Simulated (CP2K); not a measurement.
# Inner-shell spectrum of methyloxirane

Aim: the absorption lines of gas-phase methyloxirane (C K edge), atom by atom, and how they depend on functional, basis and the core-level correction.

Calculated with CP2K 2026.2; linear-response TDDFT with core-valence separation, all-electron GAPW.

## 1. The structure

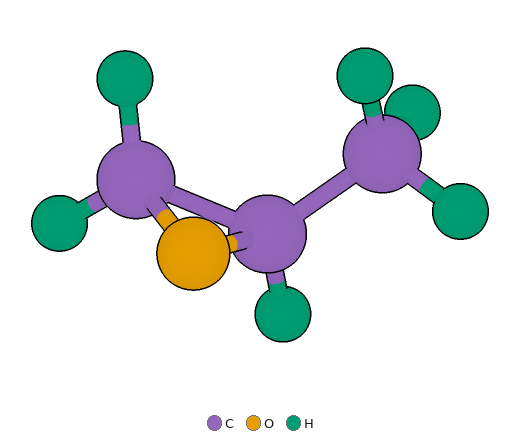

Start, viewed tilted; carbon purple, oxygen orange, hydrogen teal.

Bond lengths: C1–C2 1.487 Å, C2–C3 1.505 Å, C2–O4 1.432 Å, C3–O4 1.436 Å, C1–H5 1.095 Å, C1–H6 1.094 Å, C1–H7 1.094 Å, C2–H8 1.081 Å, C3–H9 1.083 Å, C3–H10 1.083 Å. Angles: C1–C2–C3 121.3°, C1–C2–O4 114.5°, C1–C2–H8 113.7°, C3–C2–O4 58.5°, C3–C2–H8 119.3°, O4–C2–H8 118.2°, C2–C1–H5 112.1°, C2–C1–H6 110.2°, C2–C1–H7 110.1°, H5–C1–H6 108.1°, H5–C1–H7 108.1°, H6–C1–H7 108.2°, C2–C3–O4 58.2°, C2–C3–H9 119.1°.

## 2. Relaxing the start structure

The start structure is a rough guess, built from the bonding pattern.

Contents of run.inp:

```
&GLOBAL
  PROJECT mol
  RUN_TYPE GEO_OPT
  PRINT_LEVEL LOW
  PREFERRED_DIAG_LIBRARY SCALAPACK
&END GLOBAL
&MOTION
  &GEO_OPT
    OPTIMIZER BFGS
    MAX_ITER 60
    MAX_FORCE 6.0E-4
    MAX_DR 6.0E-3
    RMS_DR 3.0E-3
  &END GEO_OPT
&END MOTION
&FORCE_EVAL
  &DFT
    BASIS_SET_FILE_NAME BASIS_MOLOPT_UZH
    POTENTIAL_FILE_NAME POTENTIAL_UZH
    CHARGE 0
    &MGRID
      CUTOFF 320
      REL_CUTOFF 40
    &END MGRID
    &SCF
      EPS_SCF 1.0E-6
      MAX_SCF 60
    &END SCF
    &XC
      &XC_FUNCTIONAL PBE
      &END XC_FUNCTIONAL
    &END XC
  &END DFT
  &SUBSYS
    &CELL
      ABC 11 11 11
      PERIODIC XYZ
    &END CELL
    &TOPOLOGY
      &CENTER_COORDINATES
      &END CENTER_COORDINATES
    &END TOPOLOGY
    &COORD
      C    -1.181000   -0.064300    0.371400
      C     0.045800    0.475600   -0.271600
      C     1.330300   -0.307800   -0.286600
      O     1.111900    0.770100    0.637200
      H    -0.947700   -0.741600    1.199600
      H    -1.792900    0.754100    0.762900
      H    -1.777500   -0.615800   -0.361700
      H    -0.155200    1.179100   -1.067700
      H     1.337800   -1.314100    0.112500
      H     2.028400   -0.135200   -1.095900
    &END COORD
    &KIND C
      BASIS_SET TZV2P-MOLOPT-PBE-GTH-q4
      POTENTIAL GTH-PBE-q4
    &END KIND
    &KIND O
      BASIS_SET TZV2P-MOLOPT-PBE-GTH-q6
      POTENTIAL GTH-PBE-q6
    &END KIND
    &KIND H
      BASIS_SET TZV2P-MOLOPT-PBE-GTH-q1
      POTENTIAL GTH-PBE-q1
    &END KIND
  &END SUBSYS
&END FORCE_EVAL
```

Run with:

```console
> OMP_NUM_THREADS=2 cp2k.psmp -i run.inp -o run.out
```

Numbers of over 12 decimals in the logs are rounded to 6 here.

What it wrote:

```text
 [... set-up and first SCF ...]
    14 DIIS/Diag.  0.11E-05    0.7     0.00000058       -36.6143390262 -3.61E-12
  *** SCF run converged in    14 steps ***
  Electronic density on regular grids:        -23.9999999959        0.0000000041
  Core density on regular grids:               23.9999999984       -0.0000000016
  Total charge density on r-space grids:        0.0000000025
  Total charge density g-space grids:           0.0000000025
  Overlap energy of the core charge distribution:               2.08787e-06
[...]
Total charge density on r-space grids:        0.0000000879
  Total charge density g-space grids:           0.0000000879
  Overlap energy of the core charge distribution:               1.65461e-06
  Self energy of the core charge distribution:                -89.974636
  Core Hamiltonian energy:                                     27.310082
  Hartree energy:                                              36.915654
  Exchange-correlation energy:                                -10.868578
  Total energy:                                               -36.617476
 ENERGY| Total FORCE_EVAL ( QS ) energy [hartree]            -36.617476
```

The job ended after 92 s (2 threads of Arm Neoverse V2, shared host; peak memory 0.74 GiB; 2.5 min of CPU time).

The optimisation converged. Bond lengths (Å): C1–C2 1.503, C2–C3 1.473, C2–O4 1.455, C3–O4 1.451, C–H 1.094 to 1.100.

## 3. C K edge, PBEh(45%), aug-cc-pVDZ

One atom of each bonding pattern is excited: C1 (bonded to C and 3 H), C2 (bonded to 2 C, O and H) and C3 (bonded to C, O and 2 H).

Contents of run.inp:

```
&GLOBAL
  PROJECT mol
  RUN_TYPE ENERGY
  PRINT_LEVEL LOW
  PREFERRED_DIAG_LIBRARY SCALAPACK
&END GLOBAL
&FORCE_EVAL
  &DFT
    BASIS_SET_FILE_NAME EMSL_BASIS_SETS
    POTENTIAL_FILE_NAME POTENTIAL
    AUTO_BASIS RI_XAS MEDIUM
    CHARGE 0
    &MGRID
      CUTOFF 300
      REL_CUTOFF 50
      NGRIDS 5
    &END MGRID
    &QS
      METHOD GAPW
    &END QS
    &POISSON
      PERIODIC NONE
      PSOLVER WAVELET
    &END POISSON
    &SCF
      SCF_GUESS ATOMIC
      EPS_SCF 1.0E-07
      MAX_SCF 60
    &END SCF
    &XC
      &XC_FUNCTIONAL
        &HYB_GGA_XC_PBEH
          _BETA 0.45
        &END HYB_GGA_XC_PBEH
      &END XC_FUNCTIONAL
      &HF
        FRACTION 0.45
        &MEMORY
          MAX_MEMORY 4800
        &END MEMORY
      &END HF
    &END XC
    &XAS_TDP
      &DONOR_STATES
        DEFINE_EXCITED BY_INDEX
        ATOM_LIST 1 2 3
        STATE_TYPES 1s 1s 1s
        N_SEARCH 4
        LOCALIZE
      &END DONOR_STATES
      TAMM_DANCOFF T
      N_EXCITED 30
      GRID C 150 200
      &KERNEL
        RI_REGION 3
        &XC_FUNCTIONAL
          &HYB_GGA_XC_PBEH
            _BETA 0.45
          &END HYB_GGA_XC_PBEH
        &END XC_FUNCTIONAL
        &EXACT_EXCHANGE
          FRACTION 0.45
        &END EXACT_EXCHANGE
      &END KERNEL
    &END XAS_TDP
    &LOCALIZE
    &END LOCALIZE
  &END DFT
  &SUBSYS
    &CELL
      ABC 12 12 12
      PERIODIC NONE
    &END CELL
    &TOPOLOGY
      &CENTER_COORDINATES
      &END CENTER_COORDINATES
    &END TOPOLOGY
    &COORD
      C    -1.200883   -0.067522    0.372709
      C     0.051417    0.455129   -0.274275
      C     1.305536   -0.316831   -0.309470
      O     1.149433    0.785814    0.620898
      H    -0.950400   -0.762325    1.185079
      H    -1.792144    0.757497    0.794519
      H    -1.829835   -0.594568   -0.359625
      H    -0.094153    1.198007   -1.067319
      H     1.331852   -1.310260    0.149152
      H     2.029176   -0.144941   -1.111669
    &END COORD
    &KIND C
      BASIS_SET aug-cc-pVDZ
      POTENTIAL ALL
    &END KIND
    &KIND O
      BASIS_SET aug-cc-pVDZ
      POTENTIAL ALL
    &END KIND
    &KIND H
      BASIS_SET aug-cc-pVDZ
      POTENTIAL ALL
    &END KIND
  &END SUBSYS
&END FORCE_EVAL
```

What it wrote:

```text
[banner, memory and clock lines left out]
 [... set-up lines ...]
 [... banner ...]
 TOTAL NUMBERS AND MAXIMUM NUMBERS
  Total number of            - Atomic kinds:                                   3
                             - Atoms:                                         10
                             - Shell sets:                                    62
                             - Shells:                                        66
                             - Primitive Cartesian functions:                110
                             - Cartesian basis functions:                    154
                             - Spherical basis functions:                    146
  Maximum angular momentum of the orbital basis functions:                     2
 SCF PARAMETERS         Density guess:                                    ATOMIC
                        max_scf:                                              60
                        max_scf_history:                                       0
                        max_diis:                                              4
                        eps_scf:                                        1.00E-07
                        eps_scf_history:                                0.00E+00
                        eps_diis:                                       1.00E-01
                        eps_eigval:                                     1.00E-05
                        level_shift [a.u.]:                             0.000000
                        Mixing method:                           DIRECT_P_MIXING
                        No outer SCF
 Extrapolation method: initial_guess
 Number of electrons:                                                         32
 Number of occupied orbitals:                                                 16
 Number of molecular orbitals:                                                16
 Number of orbital functions:                                                146
 Number of independent orbital functions:                                    146
 SCF WAVEFUNCTION OPTIMIZATION
  Step     Update method      Time    Convergence         Total energy    Change
     1 P_Mix/Diag. 0.40E+00    6.6     0.54814213      -193.9190228204 -1.94E+02
     2 P_Mix/Diag. 0.40E+00    1.8     0.29739710      -193.3630211468  5.56E-01
     3 P_Mix/Diag. 0.40E+00    1.8     0.16899110      -193.1284739052  2.35E-01
     4 P_Mix/Diag. 0.40E+00    1.8     0.10716887      -193.0255676159  1.03E-01
     5 P_Mix/Diag. 0.40E+00    1.8     0.06776894      -192.9778501496  4.77E-02
     6 DIIS/Diag.  0.44E-02    1.8     0.05271043      -192.9544057437  2.34E-02
     7 DIIS/Diag.  0.11E-02    1.8     0.00135013      -192.9268972843  2.75E-02
     8 DIIS/Diag.  0.20E-02    1.8     0.00348274      -192.9268939175  3.37E-06
     9 DIIS/Diag.  0.19E-03    1.8     0.00023243      -192.9268989482 -5.03E-06
    10 DIIS/Diag.  0.11E-03    1.8     0.00021434      -192.9268989757 -2.76E-08
    11 DIIS/Diag.  0.11E-04    2.0     0.00000962      -192.9268990075 -3.17E-08
    12 DIIS/Diag.  0.68E-05    1.8     0.00000333      -192.9268990077 -2.41E-10
    13 DIIS/Diag.  0.49E-05    1.8     0.00000170      -192.9268990077 -2.14E-11
    14 DIIS/Diag.  0.10E-05    1.8     0.00000044      -192.9268990078 -1.10E-11
    15 DIIS/Diag.  0.33E-06    1.8     0.00000012      -192.9268990078 -6.54E-13
    16 DIIS/Diag.  0.11E-06    1.8     0.00000005      -192.9268990078  1.14E-13
  *** SCF run converged in    16 steps ***
  Electronic density on regular grids:        -24.5313915305        7.4686084695
  Core density on regular grids:               32.0000000000       -0.0000000000
  Hard and soft densities (Lebedev):         -161.5865886021     -154.1179799143
  Total Rho_soft + Rho1_hard - Rho1_soft      -32.0000002182
  Total charge density (r-space):              -0.0000002182
  Total Rho_soft + Rho0_soft (g-space):        -0.0000002766
  Overlap energy of the core charge distribution:               4.73266e-06
  Self energy of the core charge distribution:               -168.711204
  Core Hamiltonian energy:                                    -25.605411
  Hartree energy:                                              60.245874
  Exchange-correlation energy:                                 -6.617443
  Hartree-Fock Exchange energy:                               -11.638383
  GAPW| Exc from hard and soft atomic rho1:                    -8.611072
  GAPW| local Eh = 1 center integrals:                        -31.989264
  Total energy:                                              -192.926899
  !===========================================================================!
  !                              XAS TDP                                      !
  !    Starting TDDFPT driven X-rays absorption spectroscopy calculations     !
  !===========================================================================!
  # Create and initialize the XAS_TDP environment
 LOCALIZE| The spread relative to a set of orbitals is computed
 LOCALIZE| Orbitals to be localized: Those with index between          1 and        4
 LOCALIZE| Spread defined by the Berry phase operator
 LOCALIZE| Optimal unitary transformation generated by Jacobi algorithm
  XAS_TDP| Reference calculation: Restricted Closed-Shell Kohn-Sham
  XAS_TDP| Tamm-Dancoff Approximation (TDA): On
  XAS_TDP| Transition Dipole Representation: VELOCITY
  XAS_TDP| EPS_PGF_XAS: 1.0E-05 (= EPS_PGF_ORB)
  XAS_TDP| EPS_FILTER: 1.0E-10
  XAS_TDP| Radial Grid(s) Info: Kind,  na,  nr
                                   C, 150, 200
  XAS_TDP| RI Region's Radius:  3.00 Ang
  XAS_TDP| XC Kernel Functional(s) used for the kernel:
 [... set-up lines ...]
  XAS_TDP| Exact Exchange Kernel: Yes
  EXACT_EXCHANGE| Scale: 0.450
  EXACT_EXCHANGE| Potential : Coulomb
  EXACT_EXCHANGE| EPS_SCREENING: 1.0E-08
  XAS_TDP| Overlap matrix occupation:  1.00
  # Localizing core orbitals for better identification
    Spread Functional     sum_in -w_i ln(|z_in|^2)    sum_in w_i(1-|z_in|^2)
                          sum_in w_i(1-|z_in|^2)/n
    Initial Spread (Berry) :                 0.3588690335        0.3584342892
                                             0.0896085723
    Localization by iterative Jacobi rotation
    Localization  for spin   1 converged in      2 iterations
    Spread Functional     sum_in -w_i ln(|z_in|^2)    sum_in w_i(1-|z_in|^2)
                          sum_in w_i(1-|z_in|^2)/n
    Total Spread (Berry) :                   0.3486710739        0.3482631426
                                             0.0870657857
  # Diagonalize localized MOs wrt the KS matrix in the subspace of each excited
    atom for better donor state identification.
  # Assign the relevant subset of the    4  lowest energy MOs to excited atoms
                    Associated    Associated        Distance to   MO spread (Ang^2)
  Spin  MO index    atom index     atom kind    MO center (Ang)   -w_i ln(|z_ij|^2)
     1         2             2             C          1.207E-04           2.755E-02
     1         3             3             C          1.185E-04           2.755E-02
     1         4             1             C          1.008E-05           2.756E-02
  # Integrating the xc kernel on the atomic grids ...
      Excited atom, natoms in RI_REGION:
                 1                    9
                 2                   10
                 3                    8
  # Computing the RI 3-center Coulomb integrals ...
  # Computing the RI 3-center Exchange integrals for batch    1(/   2) of 2 atoms of kind: C
  # Start of calculations for donor state of type 1s for atom   2 of kind C
    The following localized MO(s) have been associated with the donor state(s)
    based on the overlap with the components of a minimal STO basis:
                                             Spin   MO index     overlap(sum)
                                                1          2          0.98850
    The next best overlap for spin 1 is 0.00000 for MO with index    1
    Mulliken population analysis retricted to the associated MO(s) yields:
                                                  Spin  MO index     charge
                                                     1         2      0.988
    Calculations done:
    First singlet XAS excitation energy (eV):                285.069199
  # Start of calculations for donor state of type 1s for atom   3 of kind C
    The following localized MO(s) have been associated with the donor state(s)
    based on the overlap with the components of a minimal STO basis:
                                             Spin   MO index     overlap(sum)
                                                1          3          0.99191
    The next best overlap for spin 1 is 0.00000 for MO with index    1
    Mulliken population analysis retricted to the associated MO(s) yields:
                                                  Spin  MO index     charge
                                                     1         3      0.992
    Calculations done:
    First singlet XAS excitation energy (eV):                284.623725
  # Computing the RI 3-center Exchange integrals for batch    2(/   2) of 1 atoms of kind: C
  # Start of calculations for donor state of type 1s for atom   1 of kind C
    The following localized MO(s) have been associated with the donor state(s)
    based on the overlap with the components of a minimal STO basis:
                                             Spin   MO index     overlap(sum)
                                                1          4          0.99004
    The next best overlap for spin 1 is 0.00000 for MO with index    1
    Mulliken population analysis retricted to the associated MO(s) yields:
                                                  Spin  MO index     charge
                                                     1         4      0.990
    Calculations done:
    First singlet XAS excitation energy (eV):                283.802402
  !===========================================================================!
  !     End of TDDFPT driven X-rays absorption spectroscopy calculations      !
  !===========================================================================!
 ENERGY| Total FORCE_EVAL ( QS ) energy [hartree]           -192.926899
```

Elapsed: 46 s, on 2 threads; peak memory 1.4 GiB; 79 s of CPU time.

146 basis functions. The leading line of an atom is its first one with 35 % of the strongest within 2.5 eV of its lowest line over the strength cut. The first lines with a strength over 0.0015, states within 0.01 eV together:

| atom | energy (eV) | states | strength, one atom |
| --- | --- | --- | --- |
| C1 (bonded to C and 3 H) | 283.80 | 1 | 0.0072 |
|  | 284.51 | 1 | 0.0175 |
|  | 284.53 | 1 | 0.0200 |
|  | 284.97 | 1 | 0.0030 |
|  | 285.43 | 1 | 0.0058 |
|  | 285.56 | 1 | 0.0017 |
|  | 285.72 | 1 | 0.0034 |
| C2 (bonded to 2 C, O and H) | 285.07 | 1 | 0.0552 |
|  | 285.55 | 1 | 0.0124 |
|  | 286.14 | 1 | 0.0110 |
|  | 286.57 | 1 | 0.0029 |
|  | 287.33 | 1 | 0.0035 |
|  | 287.56 | 1 | 0.0030 |
|  | 288.04 | 1 | 0.0121 |
| C3 (bonded to C, O and 2 H) | 284.62 | 1 | 0.0431 |
|  | 285.30 | 1 | 0.0073 |
|  | 285.76 | 1 | 0.0195 |
|  | 286.36 | 1 | 0.0185 |
|  | 286.97 | 1 | 0.0060 |
|  | 287.24 | 1 | 0.0017 |
|  | 287.31 | 1 | 0.0021 |

On this uncorrected scale the thresholds (GW2X ionisation energy less its shift, from the run below) lie at C1 285.9, C2 287.5 and C3 287.3 eV; lines above them are discretised continuum.

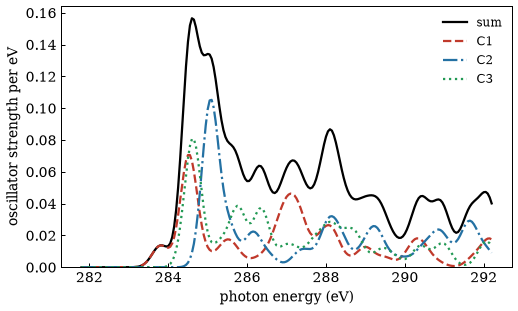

The C K spectrum of all atoms, Gaussian full width 0.5 eV.

(Continued in part 2 of 3.)

[Banner, clock and machine lines of the logs are left out without a mark of their own.]

[Logs are printed without paths, hosts, clocks, repeated set-up lines and the standing remarks that a program may print on its own settings, such as how far it seeks lower states.]

[Hosts, paths, dates, database ids (printed as entryN), source tags and the programs' standing remarks are cut or masked in the printed files.]
